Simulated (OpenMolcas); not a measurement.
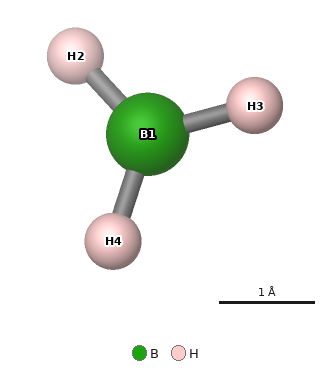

The input geometry (ball-and-stick view, seen at a tilt; atoms are numbered from 1 in the order of the input).

Single-point calculation of BH3 (charge +1)

System: BH3, charge +1, multiplicity 2.
Method: CASPT2/6-31G (OpenMolcas 26.06).

The geometry is that of the parent species in another charge or spin state. The geometry comes from this level: PBE0-D4/def2-TZVP.

Input
```
* BH3 CASPT2
&GATEWAY
BasLib
$CurrDir
Coord
4
bohr
B      0.02626719    -0.02853486    -0.00963760
H      1.85608900     0.72130846     1.07487622
H     -0.52194236    -2.21438107     0.08125822
H     -1.25553404     1.40765699    -1.18466931
Basis
6-31G
Group
NoSym
&SEWARD
&RASSCF
FileOrb
$CurrDir/step2.RasOrb
Spin
2
Nactel
7 0 0
Inactive
0
Ras2
7
OrbListing
Nothing
OrbAppear
Compact
&CASPT2
IPEA
0
Imaginary
0.1
Frozen
1
```

Launched with:
```bash
export MOLCAS_MEM=1860
pymolcas step4.inp > step4.log
```

The program's output
```
--- Start Module: gateway ---

                                              &GATEWAY

                       available to each process: 1.9 GB of memory, 1 thread

 Basis Set     1 Label: B.6-31G
 Basis set is read from library:.
 basistype.tbl is not found

 Basis Set     2 Label: H.6-31G
 Basis set is read from library:.
 basistype.tbl is not found

++    Symmetry information:
      ---------------------

                    Character Table for C1

                             E
                    a        1  x, y, xy, Rz, z, xz, Ry, yz, Rx, I
--

++    Basis set information:
      ----------------------

      Basis set label: B.6-31G.........

      Electronic valence basis set:
      ------------------
      Associated Effective Charge   5.000000 au
      Associated Actual Charge      5.000000 au
      Nuclear Model: Point charge

      Shell  nPrim  nBasis  Cartesian Spherical Contaminant
         s      10       3        X
         p       4       2        X

      Basis set label: H.6-31G.........

      Electronic valence basis set:
      ------------------
      Associated Effective Charge   1.000000 au
      Associated Actual Charge      1.000000 au
      Nuclear Model: Point charge

      Shell  nPrim  nBasis  Cartesian Spherical Contaminant
         s       4       2        X
--

++    Molecular structure info:
      -------------------------

                    ************************************************
                    **** Cartesian Coordinates / bohr, angstrom ****
                    ************************************************

     Center  Label                x              y              z                     x              y              z
        1      B1               0.026267      -0.028535      -0.009638              0.013900      -0.015100      -0.005100
        2      H2               1.856089       0.721308       1.074876              0.982200       0.381700       0.568800
        3      H3              -0.521942      -2.214381       0.081258             -0.276200      -1.171800       0.043000
        4      H4              -1.255534       1.407657      -1.184669             -0.664400       0.744900      -0.626900

                    ***************************************
                    *    InterNuclear Distances / bohr    *
                    ***************************************

               1 B1            2 H2            3 H3            4 H4
    1 B1       0.000000
    2 H2       2.255368        0.000000
    3 H3       2.255376        3.906480        0.000000
    4 H4       2.255296        3.906254        3.906391        0.000000

                    *******************************************
                    *    InterNuclear Distances / angstrom    *
                    *******************************************

               1 B1            2 H2            3 H3            4 H4
    1 B1       0.000000
    2 H2       1.193489        0.000000
    3 H3       1.193493        2.067220        0.000000
    4 H4       1.193451        2.067100        2.067173        0.000000

                    **************************************
                    *    Valence Bond Angles / degree    *
                    **************************************
                          Atom centers                 Phi
                      2 H2       1 B1       3 H3       120.00
                      2 H2       1 B1       4 H4       120.00
                      3 H3       1 B1       4 H4       120.00
--

            Nuclear Potential Energy              7.41883824 au

--- Stop Module: gateway /rc=_RC_ALL_IS_WELL_ ---

--- Start Module: seward ---

                                              &SEWARD

                       available to each process: 1.9 GB of memory, 1 thread

               SEWARD will generate:
                  Multipole Moment integrals up to order  2
                  Kinetic Energy integrals
                  Nuclear Attraction integrals (point charge)
                  One-Electron Hamiltonian integrals
                  Velocity integrals
                  Orbital angular momentum around (  0.0263  -0.0285  -0.0096 )
                  Velocity quadrupole around (  0.0263  -0.0285  -0.0096 )
                  Two-Electron Repulsion integrals

                   Integrals are discarded if absolute value <: 1.00E-14
                   Integral cutoff threshold is set to       <: 1.00E-16

            Nuclear Potential Energy              7.41883824 au

      Basis set specifications :
      Symmetry species         a
      Basis functions           15

--- Stop Module: seward /rc=_RC_ALL_IS_WELL_ ---

--- Start Module: rasscf ---

                                              &RASSCF

                       available to each process: 1.9 GB of memory, 1 thread

      Header of the ONEINT file:
      --------------------------

      OrdInt status: non-squared

      Cartesian coordinates in angstrom:
      -----------------------------------------------------
      No.  Label        X            Y            Z
      -----------------------------------------------------
       1   B1         0.01390000  -0.01510000  -0.00510000
       2   H2         0.98220000   0.38170000   0.56880000
       3   H3        -0.27620000  -1.17180000   0.04300000
       4   H4        -0.66440000   0.74490000  -0.62690000
      -----------------------------------------------------
      Nuclear repulsion energy =    7.41883824

++    Wave function specifications:
      -----------------------------

      Number of closed shell electrons           0
      Number of electrons in active shells       7
      Max number of holes in RAS1 space          0
      Max nr of electrons in RAS3 space          0
      Number of inactive orbitals                0
      Number of active orbitals                  7
      Number of secondary orbitals               8
      Spin quantum number                      0.5
      State symmetry                             1
--

++    Orbital specifications:
      -----------------------

      Symmetry species                           1
                                                 a
      Frozen orbitals                            0
      Inactive orbitals                          0
      Active orbitals                            7
      RAS1 orbitals                              0
      RAS2 orbitals                              7
      RAS3 orbitals                              0
      Secondary orbitals                         8
      Deleted orbitals                           0
      Number of basis functions                 15
--

++    CI expansion specifications:
      ----------------------------

      Number of CSFs                           784
      Number of determinants                  1225
      Number of root(s) required                 1
      Root chosen for geometry opt.              1
      CI root used                               1

      highest root included in the CI            1
      max. size of the explicit Hamiltonian    200
--

++    Optimization specifications:
      ----------------------------

      RASSCF algorithm: Conventional
      Maximum number of macro iterations       200
      Maximum number of SX iterations          100
      Threshold for RASSCF energy            1.000E-08
      Threshold for max MO rotation          1.000E-01
      Threshold for max BLB element          1.000E-04
      Level shift parameter                  5.000E-01
      Make Quasi-Newton update
--

      The MO-coefficients are taken from the file:
      step2.RasOrb
      Title: RASSCF average (pseudo-natural) orbitals

      Total molecular charge    1.00

      ************************************************************************************************************************
      *                                            Wave function control section                                             *
      ************************************************************************************************************************

                                         RASSCF iterations: Energy and convergence statistics
                                         ----------------------------------------------------

          iter iter root      energy       change     param      element    value   shift minimum  type update hh:mm:ss
 Nr of preliminary CI iterations:   3
        1   1    4    1   -25.95883264    0.00E+00   1.21E-04    3  10 1 -3.31E-05   0.05   0.00    SX    NO    0:00:00
        2   1    3    1   -25.95883264   -4.82E-09  -5.29E-05    3  10 1 -7.76E-06   0.05   0.00    SX    NO    0:00:00
        3   1    3    1   -25.95883264   -4.76E-10   2.57E-05    3  10 1 -1.90E-06   0.05   0.00    SX    NO    0:00:00
        4   3    3    1   -25.95883266   -1.92E-08*  1.12E-04    2  15 1  2.65E-05   0.05   0.00    SX    NO    0:00:00
        5   1    3    1   -25.95883266   -3.32E-09   7.55E-05    3  10 1 -5.91E-06   0.05   1.38    QN   YES    0:00:00
      Convergence after  5 iterations
        6   1    3    1   -25.95883266   -4.74E-10   7.55E-05    4   9 1  1.55E-06   0.05   1.38    QN   YES    0:00:00

      ************************************************************************************************************************
                                                      Wave function printout:
                       occupation of active orbitals, and spin coupling of open shells (u,d: Spin up or down)
      ************************************************************************************************************************

      Note: transformation to natural orbitals
      has been made, which may change the order of the CSFs.

      printout of CI-coefficients larger than  0.05 for root  1
      energy=     -25.958833
      conf/sym  1111111     Coeff  Weight
             1  222u000  -0.98296 0.96620
            11  2u2du00  -0.06769 0.00458
            18  22020u0  -0.05772 0.00333
            88  220u002  -0.06184 0.00382
            96  2udu0ud   0.06173 0.00381

      Natural orbitals and occupation numbers for root  1
      sym 1:   1.999965   1.976173   1.967068   1.004571   0.010443   0.020654   0.021126

      ************************************************************************************************************************
      *                                                    Final results                                                     *
      ************************************************************************************************************************

++    Final optimization conditions:
      ------------------------------

      Average CI energy                             -25.95883266
      RASSCF energy for state  1                    -25.95883266
      Super-CI energy                                -0.00000000
      RASSCF energy change                            0.00000000
      Max change in MO coefficients               1.300E-04
      Max non-diagonal density matrix element     7.549E-05
      Maximum BLB matrix element                  1.551E-06
      (orbital pair   4,   9 in symmetry   1)
      Norm of electronic gradient            3.384E-06
--

      Final state energy(ies):
      ------------------------

::    RASSCF root number  1 Total energy:    -25.95883266
      Von Neumann Entropy (Root   1) =  0.71671

      Mulliken population analysis for root number:  1
      -----------------------------------------------

++    Molecular charges:
      ------------------

      Mulliken charges per centre
      ---------------------------

                B1      H2      H3      H4
      Total    4.6283  0.8390  0.8421  0.6906

      N-E      0.3717  0.1610  0.1579  0.3094

      Total electronic charge=    7.000000

      Total            charge=    1.000000
--

      Expectation values of various properties for root number:  1
      -----------------------------------------------------------

++    Molecular properties:
      ---------------------

      Charge (e):
                      =    1.0000
      Dipole Moment (debye):
      Origin of the operator (angstrom)=    0.0139   -0.0151   -0.0051
                   X= -5.5126E-01               Y=  6.4250E-01               Z= -5.1073E-01           Total=  9.8871E-01
      Center of Charge (angstrom)
                     X=   -0.10087699               Y=    0.11867264               Z=   -0.11141585
      Quadrupole Moment (debye*angstrom):
      Origin of the operator (angstrom)=    0.0139   -0.0151   -0.0051
                  XX= -4.7319E+00              XY= -9.7426E-01              XZ=  6.4560E-01              YY= -4.6424E+00
                  YZ= -8.1786E-01              ZZ= -4.7664E+00
      In traceless form (debye*angstrom)
                  XX= -2.7559E-02              XY= -1.4614E+00              XZ=  9.6840E-01              YY=  1.0682E-01
                  YZ= -1.2268E+00              ZZ= -7.9259E-02
--

      Mulliken spin population analysis for root number:  1
      ---------------------------------------------------

++    Molecular charges:
      ------------------

      Mulliken spin population per centre
      ---------------------------

                B1      H2      H3      H4
      Total    0.3143  0.0884  0.0801  0.5172

      Total electronic spin=    1.000000
--

      Average orbitals are written to the RASORB file
      Natural orbitals for root   1 are written to the RASORB.1 file
      Spin density orbitals for root   1 are written to the SPDORB.1 file

--- Stop Module: rasscf /rc=_RC_ALL_IS_WELL_ ---

--- Start Module: caspt2 ---

                                              &CASPT2

                       available to each process: 1.9 GB of memory, 1 thread

 ###############################################################################
 ###    WARNING: User changed nr of frozen orbitals.                         ###
 ###############################################################################
 ###    ERROR: Too many frozen orbitals!                                     ###
 ###############################################################################
--- Stop Module: caspt2 /rc=_RC_INPUT_ERROR_ ---

.####################.
.# User input error #.
.####################.

    Timing: Wall=1.59 User=1.20 System=0.37
```

What the run reported

```json
{"quantity": "outcome", "value": "refused by the program"}
{"quantity": "basis functions", "value": "15"}
{"quantity": "hardware", "value": "1 thread of Arm Neoverse V1, 24 GiB of memory available, shared host"}
```

The program refused the input.

The OpenMolcas run behind this (4 atoms in its input) lasted 1.8 s of wall time on one thread of Arm Neoverse V1. The machine was shared, so the time is rough.
